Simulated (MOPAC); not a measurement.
**BSiH4SO (SMILES [SiH3]O[B]S) at AM1**

What is the adiabatic ionisation energy of BSiH4SO at AM1? 

The calculation is run with MOPAC 23.2.5.

14 further runs of the same task are left out: 1 that didn't finish, 13 set aside as unsound or not needed.

## (1) The molecule

BSiH4SO has 8 atoms, charge 0, and is taken as a doublet. SMILES: `[SiH3]O[B]S`. All atoms were displaced at random from a relaxed shape. The run starts from this shape.

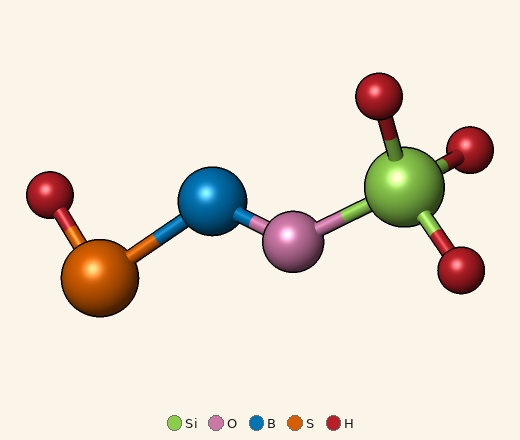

Viewed from a chosen angle; silicon green, oxygen pink, boron blue, sulfur orange, hydrogen red.

## (2) A structure relaxation at AM1

Input file job.mop:

```
am1 gradients disp mullik doublet gnorm=0.02 ef cycles=300 uhf threads=1 aux(precision=6)
optimise of BH4OSSi

Si -0.874287 1 1.233729 1 0.207258 1
O 0.333653 1 0.235561 1 -0.331955 1
B 0.618866 1 -1.040649 1 -0.057411 1
S 1.992081 1 -1.915615 1 -0.790857 1
H -0.665305 1 2.519667 1 -0.431456 1
H -0.823694 1 1.345355 1 1.676589 1
H -2.197860 1 0.663061 1 -0.226167 1
H 1.755380 1 -3.077310 1 -0.121003 1
```

Run with:

```bash
mopac job.mop
```

job.out:

```text
MOPAC v23.2.5
AM1 CALCULATION RESULTS

 *  AM1        - The AM1 Hamiltonian to be used
 *  DOUBLET    - SPIN STATE DEFINED AS A DOUBLET
 *  UHF        - UNRESTRICTED HARTREE-FOCK CALCULATION
 *  EF         - USE EF ROUTINE FOR MINIMUM SEARCH
 *  THREADS=1  - MULTI-THREADING NOT USED
 *  CYCLES=    - DO A MAXIMUM OF 300 STEPS
 *  GNORM      - EXIT WHEN GRADIENT NORM DROPS BELOW 0.020
 *  AUX        - OUTPUT AUXILIARY INFORMATION
 *  GRADIENTS  - ALL GRADIENTS TO BE PRINTED
 *  DISP       - PRINT DISPERSION AND HYDROGEN BOND ENERGIES
 *  MULLIK     - THE MULLIKEN ANALYSIS TO BE PERFORMED
am1 gradients disp mullik doublet gnorm=0.02 ef cycles=300 uhf threads=1 aux(precision=6)
 optimise of BH4OSSi

   ATOM   CHEMICAL          X               Y               Z
  NUMBER   SYMBOL      (ANGSTROMS)     (ANGSTROMS)     (ANGSTROMS)

     1      Si         -0.87428700  *   1.23372900  *   0.20725800  *
     2       O          0.33365300  *   0.23556100  *  -0.33195500  *
     3       B          0.61886600  *  -1.04064900  *  -0.05741100  *
     4       S          1.99208100  *  -1.91561500  *  -0.79085700  *
     5       H         -0.66530500  *   2.51966700  *  -0.43145600  *
     6       H         -0.82369400  *   1.34535500  *   1.67658900  *
     7       H         -2.19786000  *   0.66306100  *  -0.22616700  *
     8       H          1.75538000  *  -3.07731000  *  -0.12100300  *

          CARTESIAN COORDINATES

    NO.       ATOM           X           Y           Z

     1        Si         -0.8743      1.2337      0.2073
     2         O          0.3337      0.2356     -0.3320
     3         B          0.6189     -1.0406     -0.0574
     4         S          1.9921     -1.9156     -0.7909
     5         H         -0.6653      2.5197     -0.4315
     6         H         -0.8237      1.3454      1.6766
     7         H         -2.1979      0.6631     -0.2262
     8         H          1.7554     -3.0773     -0.1210

           Empirical Formula: H4 O Si B S  =     8 atoms

      MOLECULAR POINT GROUP   :   Cs

 DOUBLET STATE CALCULATION

          UHF CALCULATION, NO. OF ALPHA ELECTRONS =   12
                           NO. OF BETA  ELECTRONS =   11

          Geometry optimization using EF

          DIAGONAL MATRIX USED AS START HESSIAN

 CYCLE:     1 TIME:   0.004 TIME LEFT:  2.00D  GRAD.:   176.909 HEAT: -56.84758
 CYCLE:     2 TIME:   0.004 TIME LEFT:  2.00D  GRAD.:   122.745 HEAT: -61.98087
 CYCLE:     3 TIME:   0.004 TIME LEFT:  2.00D  GRAD.:    80.008 HEAT: -62.94986
 CYCLE:     4 TIME:   0.000 TIME LEFT:  2.00D  GRAD.:    46.666 HEAT: -64.69757
 CYCLE:     5 TIME:   0.004 TIME LEFT:  2.00D  GRAD.:    37.426 HEAT: -65.27307
 CYCLE:     6 TIME:   0.004 TIME LEFT:  2.00D  GRAD.:    15.773 HEAT: -65.98836
 CYCLE:     7 TIME:   0.000 TIME LEFT:  2.00D  GRAD.:    14.768 HEAT: -66.40627
 CYCLE:     8 TIME:   0.004 TIME LEFT:  2.00D  GRAD.:    20.706 HEAT: -66.97243
 CYCLE:     9 TIME:   0.004 TIME LEFT:  2.00D  GRAD.:    19.233 HEAT: -67.46938
 CYCLE:    10 TIME:   0.004 TIME LEFT:  2.00D  GRAD.:    35.673 HEAT: -68.25133
[... 109 lines of further cycles ...]
 CYCLE:   120 TIME:   0.004 TIME LEFT:  2.00D  GRAD.:     0.118 HEAT: -71.20370
 CYCLE:   121 TIME:   0.000 TIME LEFT:  2.00D  GRAD.:     0.061 HEAT: -71.20369
 CYCLE:   122 TIME:   0.004 TIME LEFT:  2.00D  GRAD.:     0.066 HEAT: -71.20368
 CYCLE:   123 TIME:   0.000 TIME LEFT:  2.00D  GRAD.:     0.107 HEAT: -71.20368
 CYCLE:   124 TIME:   0.004 TIME LEFT:  2.00D  GRAD.:     0.087 HEAT: -71.20371
 CYCLE:   125 TIME:   0.004 TIME LEFT:  2.00D  GRAD.:     0.718 HEAT: -71.20337
 CYCLE:   126 TIME:   0.000 TIME LEFT:  2.00D  GRAD.:     0.099 HEAT: -71.20381
 CYCLE:   127 TIME:   0.004 TIME LEFT:  2.00D  GRAD.:     0.184 HEAT: -71.20382
 CYCLE:   128 TIME:   0.004 TIME LEFT:  2.00D  GRAD.:     0.157 HEAT: -71.20383
 CYCLE:   129 TIME:   0.000 TIME LEFT:  2.00D  GRAD.:     0.052 HEAT: -71.20386

 HEAT OF FORMATION IS ESSENTIALLY STATIONARY

 -------------------------------------------------------------------------------
 am1 gradients disp mullik doublet gnorm=0.02 ef cycles=300 uhf threads=1 aux(precision=6)
 optimise of BH4OSSi

     GEOMETRY OPTIMISED USING EIGENVECTOR FOLLOWING (EF).
     SCF FIELD WAS ACHIEVED

                              AM1 CALCULATION

          FINAL HEAT OF FORMATION =        -71.20386 KCAL/MOL =    -297.91696 KJ/MOL

          TOTAL ENERGY            =     -16702.94826 KCAL/MOL = ELECTRONIC ENERGY + CORE-CORE REPULSION
          ENERGY OF ATOMS         =      16631.74439 KCAL/MOL
                              SUM =        -71.20386 KCAL/MOL
          DISPERSION ENERGY       =          0.00000 KCAL/MOL
                              SUM =        -71.20386 KCAL/MOL = FINAL HEAT OF FORMATION

          TOTAL ENERGY            =       -724.30839 EV
          ELECTRONIC ENERGY       =      -1867.41382 EV
          CORE-CORE REPULSION     =       1143.10543 EV
          COSMO AREA              =        135.27 SQUARE ANGSTROMS
          COSMO VOLUME            =        123.24 CUBIC ANGSTROMS

          GRADIENT NORM           =          0.05250          =       0.01856 PER ATOM
          IONIZATION POTENTIAL    =          7.576409 EV
          ALPHA SOMO LUMO (EV)    =         -7.576 -0.050
          BETA  SOMO LUMO (EV)    =         -9.006 -0.531
          NO. OF ALPHA ELECTRONS  =         12
          NO. OF BETA  ELECTRONS  =         11
          MOLECULAR WEIGHT        =         90.9865         POINT GROUP:  C1

          MOLECULAR DIMENSIONS (Angstroms)

            Atom       Atom       Distance
            H     8    H     6     6.03289
            H     7    H     5     2.39400
            H     6    H     5     1.89818

          SCF CALCULATIONS        =        136

          WALL-CLOCK TIME         =      0.367 SECONDS
          COMPUTATION TIME        =      0.236 SECONDS

       FINAL  POINT  AND  DERIVATIVES

   PARAMETER     ATOM    TYPE            VALUE        GRADIENT
      1          1 Si    CARTESIAN X    -0.929815     -0.002888  KCAL/ANGSTROM
      2          1 Si    CARTESIAN Y     1.292417     -0.012326  KCAL/ANGSTROM
      3          1 Si    CARTESIAN Z     0.092319     -0.024191  KCAL/ANGSTROM
      4          2  O    CARTESIAN X     0.237538      0.003947  KCAL/ANGSTROM
      5          2  O    CARTESIAN Y    -0.012333      0.006869  KCAL/ANGSTROM
      6          2  O    CARTESIAN Z     0.442886     -0.000236  KCAL/ANGSTROM
      7          3  B    CARTESIAN X     0.965366     -0.006502  KCAL/ANGSTROM
      8          3  B    CARTESIAN Y    -0.916754     -0.007610  KCAL/ANGSTROM
      9          3  B    CARTESIAN Z     0.005128      0.003465  KCAL/ANGSTROM
     10          4  S    CARTESIAN X     1.790067      0.024939  KCAL/ANGSTROM
     11          4  S    CARTESIAN Y    -2.002226      0.007283  KCAL/ANGSTROM
     12          4  S    CARTESIAN Z    -1.094898      0.006726  KCAL/ANGSTROM
     13          5  H    CARTESIAN X    -0.326225      0.000291  KCAL/ANGSTROM
     14          5  H    CARTESIAN Y     2.225708     -0.001642  KCAL/ANGSTROM
     15          5  H    CARTESIAN Z    -0.844894      0.001953  KCAL/ANGSTROM
     16          6  H    CARTESIAN X    -1.207240     -0.004426  KCAL/ANGSTROM
     17          6  H    CARTESIAN Y     1.935357      0.006456  KCAL/ANGSTROM
     18          6  H    CARTESIAN Z     1.366562      0.024334  KCAL/ANGSTROM
     19          7  H    CARTESIAN X    -2.133929     -0.014675  KCAL/ANGSTROM
     20          7  H    CARTESIAN Y     0.701728     -0.008612  KCAL/ANGSTROM
     21          7  H    CARTESIAN Z    -0.468973     -0.006747  KCAL/ANGSTROM
     22          8  H    CARTESIAN X     2.416554     -0.000685  KCAL/ANGSTROM
     23          8  H    CARTESIAN Y    -2.651426      0.009582  KCAL/ANGSTROM
     24          8  H    CARTESIAN Z    -0.125174     -0.005303  KCAL/ANGSTROM

   ATOM   CHEMICAL          X               Y               Z
  NUMBER   SYMBOL      (ANGSTROMS)     (ANGSTROMS)     (ANGSTROMS)

     1      Si         -0.92981548  *   1.29241673  *   0.09231892  *
     2       O          0.23753804  *  -0.01233270  *   0.44288580  *
     3       B          0.96536578  *  -0.91675448  *   0.00512835  *
     4       S          1.79006715  *  -2.00222572  *  -1.09489838  *
     5       H         -0.32622504  *   2.22570808  *  -0.84489424  *
     6       H         -1.20723964  *   1.93535708  *   1.36656241  *
     7       H         -2.13392926  *   0.70172799  *  -0.46897272  *
     8       H          2.41655388  *  -2.65142648  *  -0.12517444  *

                             CARTESIAN COORDINATES

   1   Si       -0.929815481     1.292416726     0.092318920
   2    O        0.237538041    -0.012332699     0.442885799
   3    B        0.965365784    -0.916754476     0.005128349
   4    S        1.790067154    -2.002225724    -1.094898383
   5    H       -0.326225035     2.225708083    -0.844894239
   6    H       -1.207239644     1.935357076     1.366562405
   7    H       -2.133929264     0.701727993    -0.468972724
   8    H        2.416553884    -2.651426476    -0.125174438

           Empirical Formula: H4 O Si B S  =     8 atoms

      MOLECULAR POINT GROUP   :   C1

          ALPHA EIGENVALUES
 -38.27866 -22.31918 -19.27179 -16.84731 -15.72005 -15.35639 -14.76643 -12.70387
 -12.37647 -12.28670  -9.58327  -7.57641  -0.04996   1.17148   1.21544   1.30450
   1.53298   2.73401   3.03998   6.74911

           BETA EIGENVALUES
 -38.15108 -22.00274 -18.78627 -16.65378 -15.62657 -15.27759 -14.34942 -12.35427
 -12.27398 -11.65471  -9.00599  -0.53070   1.24830   1.27130   1.28906   1.67092
   1.96617   3.25286   3.55614   7.64188

              NET ATOMIC CHARGES AND DIPOLE CONTRIBUTIONS

  ATOM NO.   TYPE          CHARGE      No. of ELECS.   s-Pop       p-Pop
    1         Si           1.009066        2.9909     0.84934     2.14160
    2          O          -0.464534        6.4645     1.79280     4.67173
    3          B           0.144913        2.8551     1.49839     1.35670
    4          S          -0.177503        6.1775     1.88307     4.29443
    5          H          -0.204486        1.2045     1.20449
    6          H          -0.191942        1.1919     1.19194
    7          H          -0.204150        1.2041     1.20415
    8          H           0.088635        0.9114     0.91136
 DIPOLE           X         Y         Z       TOTAL
 POINT-CHG.    -1.336     1.573     0.373     2.097
 HYBRID        -0.037     0.143     1.060     1.070
 SUM           -1.374     1.716     1.433     2.624

          ATOMIC ORBITAL ELECTRON POPULATIONS

     Atom    s        px        py        pz
    1 Si   0.84934   0.69143   0.66931   0.78087
    2  O   1.79280   1.54413   1.46805   1.65955
    3  B   1.49839   0.45820   0.51539   0.38311
    4  S   1.88307   1.59127   1.48079   1.22238
    5  H   1.20449
    6  H   1.19194
    7  H   1.20415
    8  H   0.91136

                    (SZ)    =    0.500000
                    (S**2)  =    0.758984

          ATOMIC ORBITAL SPIN POPULATIONS

    Atom   Total    s     px     py     pz
         Atomic
    1 Si  0.2301  0.046  0.076  0.092  0.016
    2  O  0.0196  0.040 -0.009 -0.005 -0.007
    3  B  0.3104  0.273  0.005 -0.002  0.036
    4  S  0.5209  0.018  0.093  0.159  0.251
    5  H -0.0128 -0.013
    6  H -0.0114 -0.011
    7  H -0.0129 -0.013
    8  H -0.0440 -0.044

           MULLIKEN POPULATION ANALYSIS

        MULLIKEN POPULATIONS AND CHARGES

      NO.  ATOM   POPULATION      CHARGE
        1   Si     2.747490      1.252510
        2    O     6.588405     -0.588405
        3    B     2.729774      0.270226
        4    S     6.255242     -0.255242
        5    H     1.273630     -0.273630
        6    H     1.257461     -0.257461
        7    H     1.273180     -0.273180
        8    H     0.874817      0.125183

          Chemical-Potential Equalization

          Energy                    =                  NaN   kcal/mol
          Pot(1)                    =                  NaN   eV
          Dipole correction(1)      =                  NaN   au

 *                    *
 * JOB ENDED NORMALLY *
 *                    *

 TOTAL JOB TIME:             0.37 SECONDS

 == MOPAC DONE ==
```

Run time: 0.4 s. Hardware: 1 thread of Intel Xeon Platinum 8259CL at 2.50GHz (Skylake/Cascade Lake), shared host.

Steps, from the record of the run:

| step | energy from the first frame kept (eV) | largest force (eV/Å) |
| --- | --- | --- |
| 0 | 0.0000 | 5.6291 |
| 6 | -0.4145 | 0.3653 |
| 12 | -0.5751 | 0.3469 |
| 18 | -0.5969 | 0.0630 |
| 24 | -0.5978 | 0.0166 |
| 30 | -0.5979 | 0.0079 |
| 36 | -0.5980 | 0.0152 |
| 42 | -0.6002 | 0.0826 |
| 48 | -0.6119 | 0.1026 |
| 54 | -0.6173 | 0.0952 |
| 60 | -0.6184 | 0.0148 |
| 66 | -0.6189 | 0.0257 |
| 72 | -0.6215 | 0.0873 |
| 78 | -0.6221 | 0.0074 |
| 84 | -0.6221 | 0.0032 |
| 90 | -0.6221 | 0.0062 |
| 96 | -0.6222 | 0.0066 |
| 102 | -0.6222 | 0.0073 |
| 108 | -0.6224 | 0.0162 |
| 114 | -0.6225 | 0.0035 |
| 120 | -0.6225 | 0.0013 |
| 126 | -0.6225 | 0.0046 |
| 128 | -0.6225 | 0.0012 |

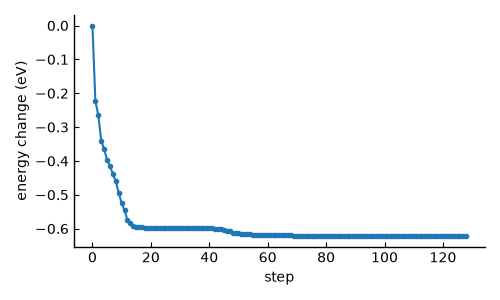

Energy along the run.

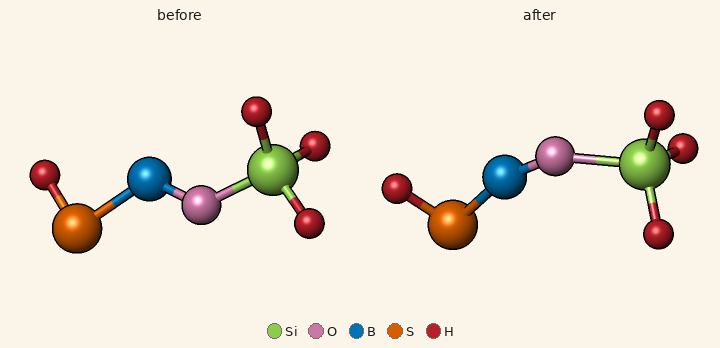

Before and after, at one scale.

After the run. Bond lengths: Si1–O2 1.785 Å, O2–B3 1.241 Å, B3–S4 1.752 Å, Si1–H5 1.454 Å, Si1–H6 1.454 Å, Si1–H7 1.454 Å, S4–H8 1.325 Å. Angles: Si1–O2–B3 147.9°, O2–B3–S4 161.7°, O2–Si1–H5 108.9°, O2–Si1–H6 106.0°, O2–Si1–H7 108.7°, B3–S4–H8 93.8°, H5–Si1–H6 111.1°, H5–Si1–H7 110.8°, H6–Si1–H7 111.1°.

[end of part 1 of 2]
